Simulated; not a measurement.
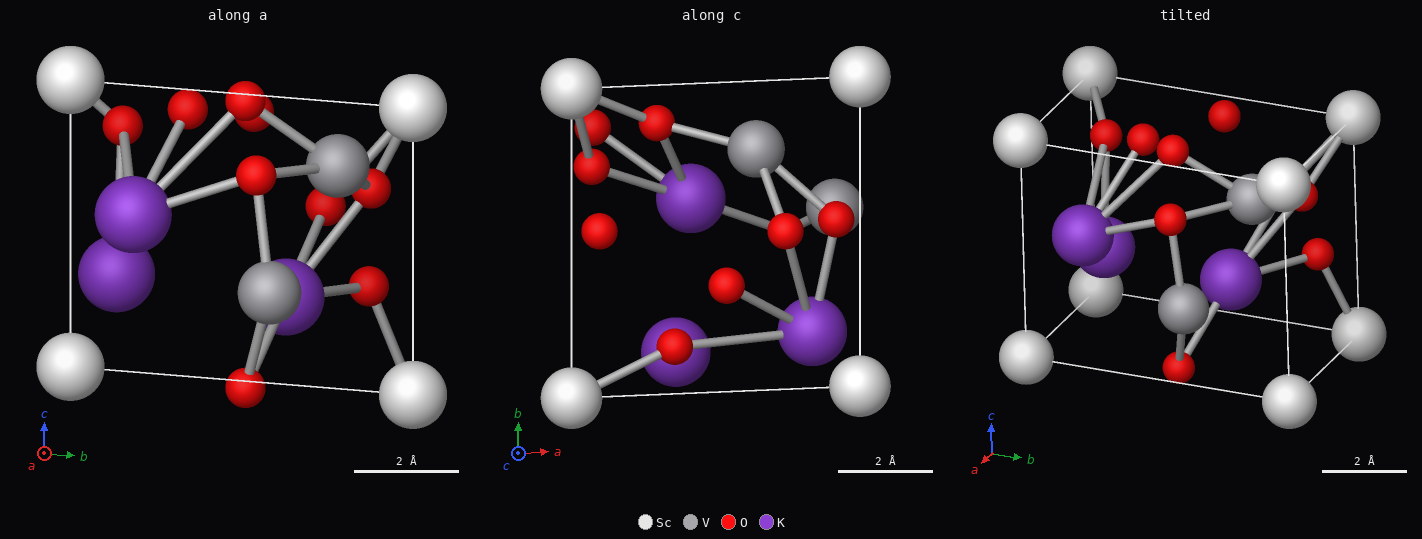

Shown here is a ball-and-stick view of the crystal, taken along the a axis, along the c axis and slightly off an axis. One simulation cell is framed, with atoms on its boundary repeated. Cell: a = 6.231 Å, b = 6.669 Å, c = 5.589 Å, α = 94.47°, β = 84.57°, γ = 88.05°.

Give a description of the structure.

- Its composition is K$_{3}$ScV$_{2}$O$_{8}$.
- Space group: P1, with no symmetry beyond the lattice.
- The atoms show no order inside the cell.
- One cell contains 3 K, 1 Sc, 2 V, 8 O, 14 atoms in all.

Note that this is a made-up disordered cell, and that it hasn't been relaxed. The program was used for an electronic-structure calculation on it.

At this level of theory the cell isn't at rest (force components up to 5.8 eV/Å), so its distances can differ from those at equilibrium, the more so the softer the solid.

Run time: the run behind this (14 atoms in its input) took 1.8 min on 2 threads (processor not recorded). The program was a development build.
